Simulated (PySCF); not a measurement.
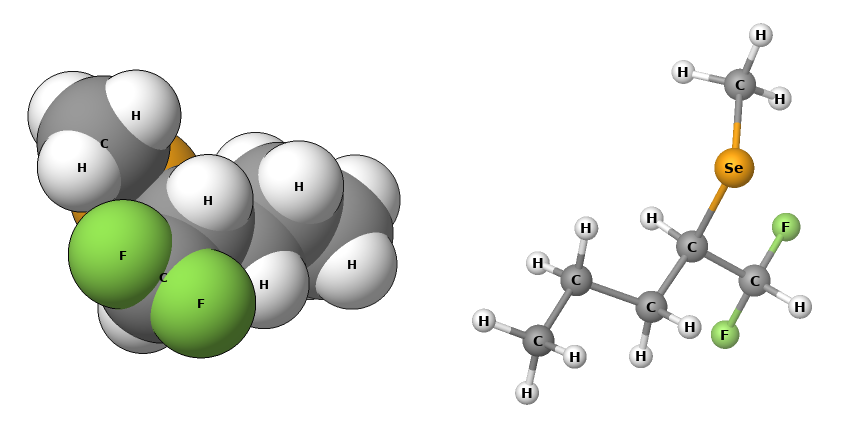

Two views of one molecule.

The geometry was computed by an optimisation with PBE0-D3(BJ)/def2-SVP. No frequency run is at hand to confirm it as a minimum.

> What is the molecular formula?

C6H12F2Se, 21 atoms: 6 carbon, 12 hydrogen, 2 fluorine and 1 selenium.

> What is its SMILES?

CCC[C@@H]([Se]C)C(F)F

> Describe its rings.

It has no ring.

> Give the symmetry (Schoenflies symbol).

C1.

> Name some functional groups or characteristic bonds that it holds.

Among them: C–F bond.

The parts below concern this one geometry. Atoms keep their numbers from picture to picture.

## Geometry

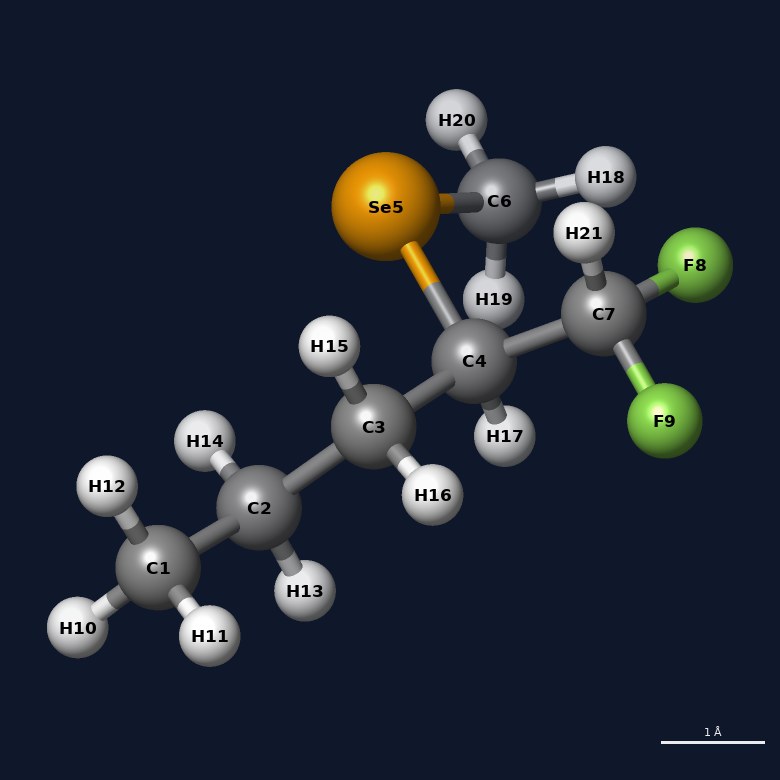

The atoms are numbered. No frequency run is at hand to confirm it as a minimum.

Give these bond angles: C2–C1–H10, C2–C1–H11, C2–C3–C4, C3–C2–H13, C3–C4–Se5, C3–C4–C7, C4–C3–H16, C4–Se5–C6, C4–C7–F9, C4–C7–H21, Se5–C4–C7, F9–C7–H21.

```csv
angle,degrees
C2–C1–H10,111.4
C2–C1–H11,111.5
C2–C3–C4,114.1
C3–C2–H13,108.7
C3–C4–Se5,109.8
C3–C4–C7,111.9
C4–C3–H16,107.7
C4–Se5–C6,99.0
C4–C7–F9,109.9
C4–C7–H21,112.5
Se5–C4–C7,110.1
F9–C7–H21,108.3
```

## Electronic properties

No frequency run is at hand to confirm it as a minimum. Method: PBE0/pcSseg-1 in cyclohexane (IEF-PCM) (PySCF 2.14.0).

Predict the main results.

- dipole moment: 1.25 D
- HOMO energy (Kohn–Sham orbital): −6.35 eV
- LUMO energy (Kohn–Sham orbital): 0.27 eV
- HOMO–LUMO gap: 6.62 eV

## Bond orders

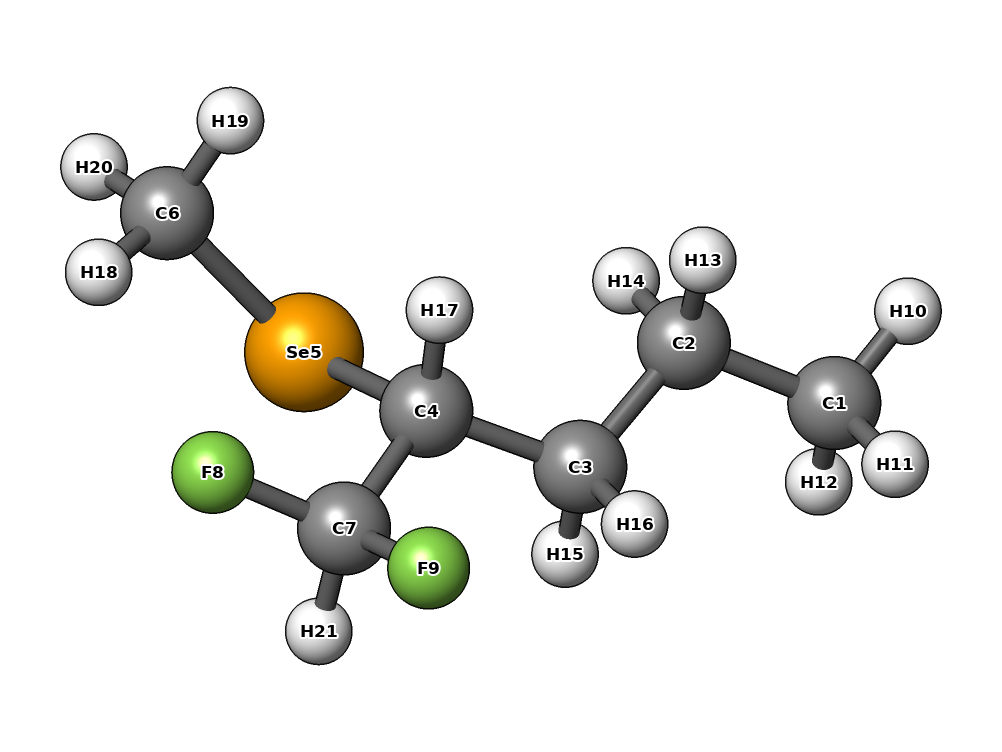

The thickness of each stick grows with its Mayer bond order. No frequency run is at hand to confirm it as a minimum. Level of theory: PBE0/pcSseg-1 in cyclohexane (IEF-PCM) (PySCF 2.14.0).

List the Mayer bond orders of C1–C2, C2–C3, C3–C4, C4–Se5, C4–C7, Se5–C6, C7–F8, C7–F9 (bonds between heavy atoms, one of each equivalent set).

| bond | Mayer order | length (Å) |
| --- | --- | --- |
| C1–C2 | 1.07 | 1.520 |
| C2–C3 | 1.02 | 1.522 |
| C3–C4 | 0.98 | 1.525 |
| C4–Se5 | 1.00 | 1.963 |
| C4–C7 | 0.95 | 1.513 |
| Se5–C6 | 1.02 | 1.940 |
| C7–F8 | 0.94 | 1.354 |
| C7–F9 | 0.94 | 1.357 |

## NMR shielding

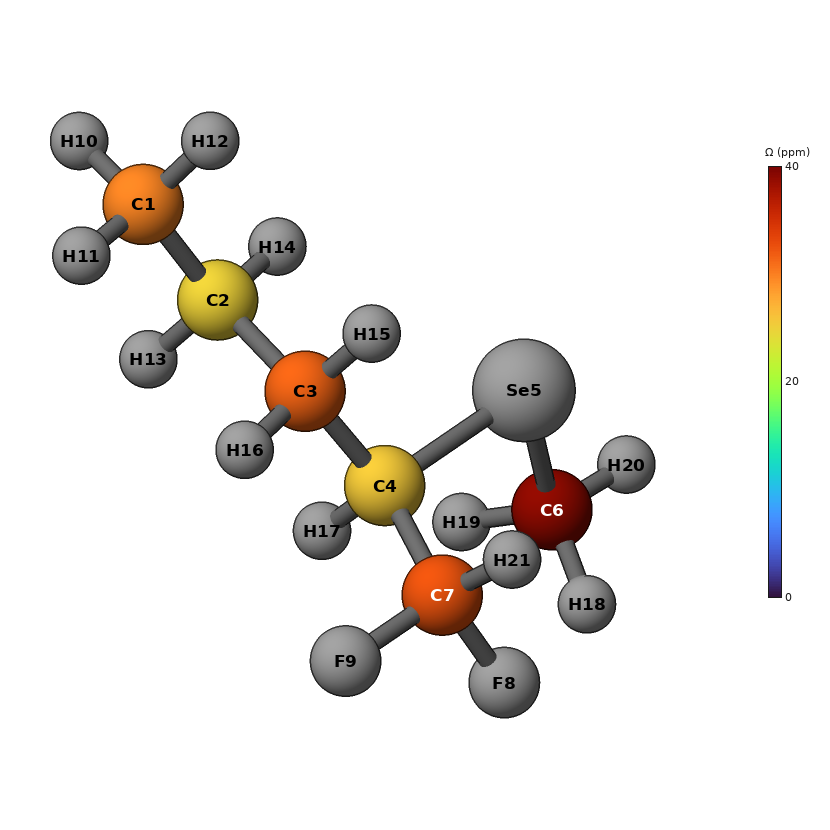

The C atoms are coloured by the span of their shielding tensor. No frequency run is at hand to confirm it as a minimum. Level of theory: GIAO PBE0/pcSseg-1 NMR shielding, non-relativistic, IEF-PCM dimethylsulfoxide (PySCF 2.14.0). Principal shieldings σ11 ≤ σ22 ≤ σ33, span Ω = σ33 − σ11, skew κ = 3(σiso − σ22)/Ω.

> Which C atom has the most anisotropic shielding?

C6, with a span of 39 ppm.

Give the shielding tensors of the C atoms.

```json
{"atom": "C1", "σ11": "157.9", "σ22": "162.5", "σ33": "187.5", "σiso": "169.3", "Ω": "29.6", "κ": "0.69"}
{"atom": "C2", "σ11": "146.8", "σ22": "162.5", "σ33": "171.7", "σiso": "160.3", "Ω": "24.9", "κ": "−0.26"}
{"atom": "C3", "σ11": "137.2", "σ22": "153.3", "σ33": "168.5", "σiso": "153.0", "Ω": "31.3", "κ": "−0.03"}
{"atom": "C4", "σ11": "115.0", "σ22": "136.2", "σ33": "140.6", "σiso": "130.6", "Ω": "25.5", "κ": "−0.65"}
{"atom": "C6", "σ11": "149.4", "σ22": "169.1", "σ33": "188.3", "σiso": "168.9", "Ω": "38.8", "κ": "−0.01"}
{"atom": "C7", "σ11": "41.1", "σ22": "64.8", "σ33": "73.4", "σiso": "59.8", "Ω": "32.3", "κ": "−0.47"}
```

Shieldings and span in ppm.

Wall-clock times with 21 atoms in the input: PBE0/pcSseg-1 NMR shielding (2 runs), 50 to 53 s each; PBE0-D3(BJ)/def2-SVP geometry optimisation, 2.1 min. They ran on one thread of Arm Neoverse V1. Each time covers all that its run computed. The hosts were shared, so the times are rough.
